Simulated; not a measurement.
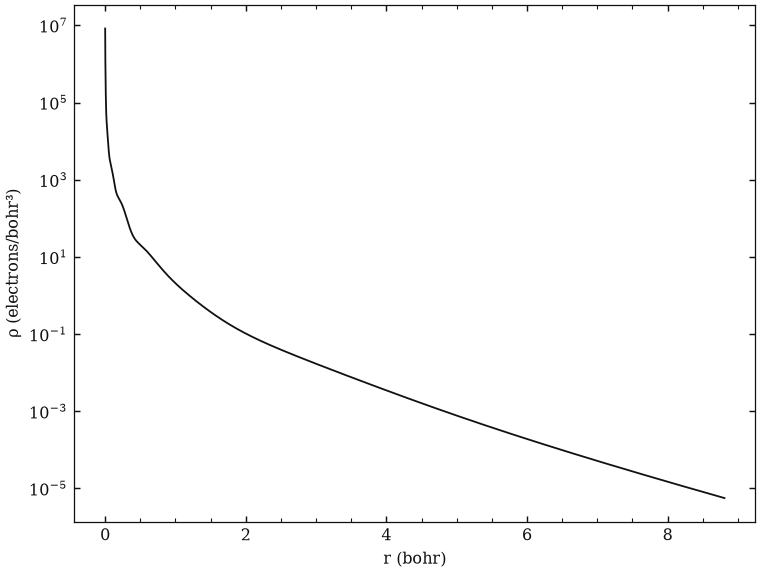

Fig. 1: The electron density ρ(r) on a logarithmic scale. The density falls from 8.3×10⁶ electrons/bohr³ at the inner end (r = 0.00047 bohr) to 0.001 at r = 4.82 bohr, a common measure of the size of an atom or ion. The highest occupied orbital, 7p1/2 (⟨r⟩ = 3.63 bohr, −3.15 eV), is also the most diffuse and sets the fall-off far out: over the last part drawn ln ρ falls by 1.2 per bohr, against 2√(−2ε) = 0.96 for the pure exponential. The steps in the slope mark the shells; the radial density has its minima at 0.014, 0.058, 0.17 and 0.46 bohr.

Atomic calculation, with input and output: Bh

System: a free Bh atom in the configuration [Rn] 5f13 6d5 7s2 7p1 (5f5/2: 6, 5f7/2: 7, 6d3/2: 4, 6d5/2: 1, 7p1/2: 1).
Method: Dirac Kohn-Sham, PBE, spin-unpolarised, spherical densities, finite nucleus (the in-house radial solver).

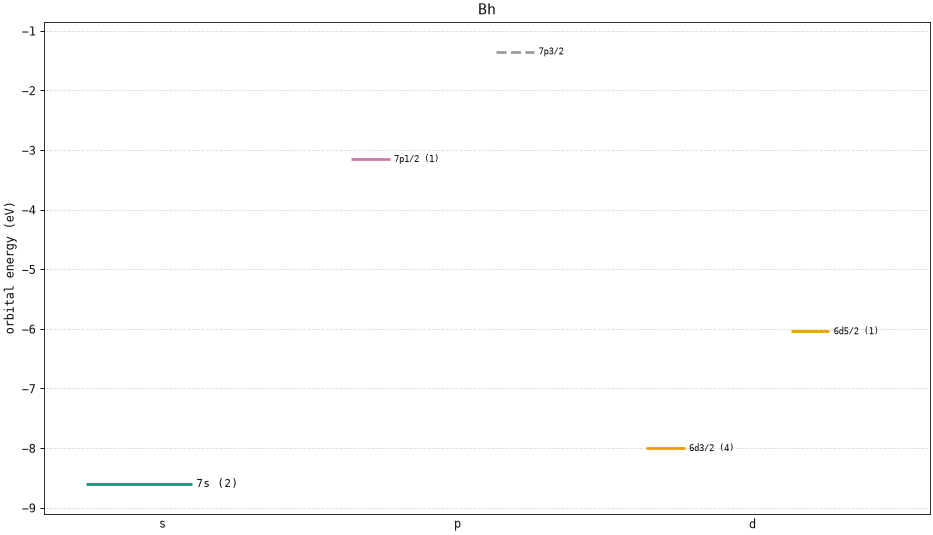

Fig. 2: The outer levels are drawn by angular momentum (occupations in brackets, the lower j at the left of each column, empty levels dashed). The highest occupied level is 7p1/2 at −3.15 eV. The highest 3 occupied levels, from the top down, are 7p1/2 (−3.15 eV), 6d5/2 (−6.04 eV), 6d3/2 (−8.00 eV). The lowest empty level drawn is 7p3/2 at −1.36 eV. Spin-orbit splittings: 7p 1.80 eV, 6d 1.96 eV. The open 5f shell lies under a filled one.

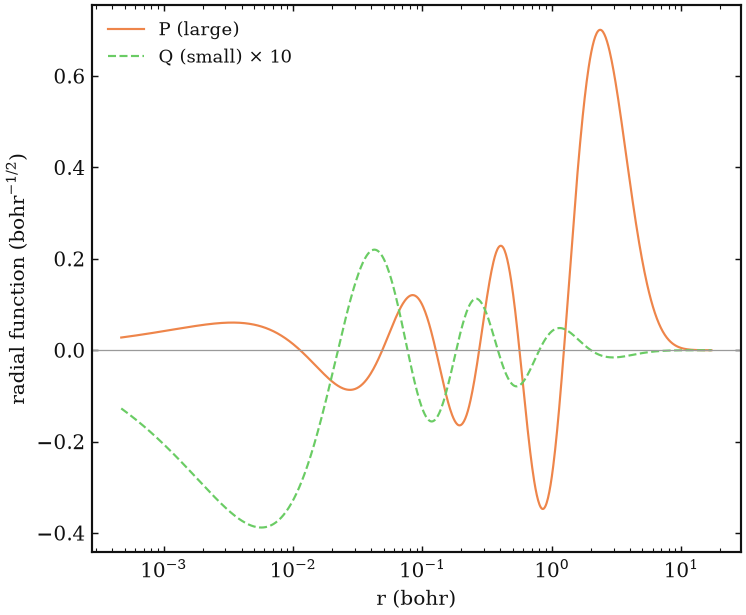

Fig. 3: The large and small radial components of one occupied spinor. It is 7s1/2. The spinor has κ = −1: the large component has l = 0 and 6 radial nodes (r = 0.0113, 0.0489, 0.127, 0.274, 0.562 and 1.24 bohr), the small one has l = 1. The small component carries 0.0083 % of the norm; ⟨r⟩ = 2.76 bohr and the eigenvalue is −8.60 eV. The nodes of P give n − l − 1 and its extent picks the shell; Q has as many nodes as P for κ < 0 and one more for κ > 0.

These pictures come from the run below.

**The input**
```
Z 107
configuration [Rn] 5f13 6d5 7s2 7p1
relativity Dirac
functional pbe,pbe
spin unpolarised
j_filling energy
nucleus finite rms 5.9733 fm
c 137.035999084
```

Energies in input and log are in hartree, lengths in bohr (the nuclear radius in fm).

**Output**
```
1s1/2   1   2.0000       -6220.01634516
2s1/2   1   2.0000       -1236.31835402
2p1/2   1   2.0000       -1201.76266224
2p3/2   1   4.0000        -893.42706911
3s1/2   1   2.0000        -326.93170585
3p1/2   1   2.0000        -310.31456221
3p3/2   1   4.0000        -236.55644254
3d3/2   1   4.0000        -210.49920459
3d5/2   1   6.0000        -197.18595666
4s1/2   1   2.0000         -90.92598009
4p1/2   1   2.0000         -82.94020944
4p3/2   1   4.0000         -62.32023583
4d3/2   1   4.0000         -49.83030103
4d5/2   1   6.0000         -46.34341181
4f5/2   1   6.0000         -29.91000924
4f7/2   1   8.0000         -28.90473286
5s1/2   1   2.0000         -22.51669749
5p1/2   1   2.0000         -19.05288187
5p3/2   1   4.0000         -13.37530556
5d3/2   1   4.0000          -8.31420038
5d5/2   1   6.0000          -7.48811340
5f5/2   1   6.0000          -1.66824399
5f7/2   1   7.0000          -1.51350644
6s1/2   1   2.0000          -3.76929337
6p1/2   1   2.0000          -2.60826886
6p3/2   1   4.0000          -1.54845956
6d3/2   1   4.0000          -0.29408416
6d5/2   1   1.0000          -0.22205636
7s1/2   1   2.0000          -0.31594638
7p1/2   1   1.0000          -0.11587692
7p3/2   1   0.0000          -0.04981350
Etot -41791.5140066139
Ekin 56863.322282012174
Encl -113126.51615865866
Eh 15111.807944133187
Exc -640.1280741005983
err 4.5753051315961603e-10
it 15
```

**Summary**

| quantity | value |
| --- | --- |
| outcome | converged |
| total energy | −41791.5140 hartree |
| kinetic energy | 56863.3223 hartree |
| electron–nucleus energy | −113126.5162 hartree |
| Hartree energy | 15111.8079 hartree |
| exchange–correlation energy | −640.128074 hartree |
| radius at density 0.001 e/bohr³ | 4.82 bohr |
| SCF iterations | 15 |
| hardware | 1 CPU thread, shared host |

Cost: the run behind this took 0.36 s of wall time on one thread (processor not recorded).
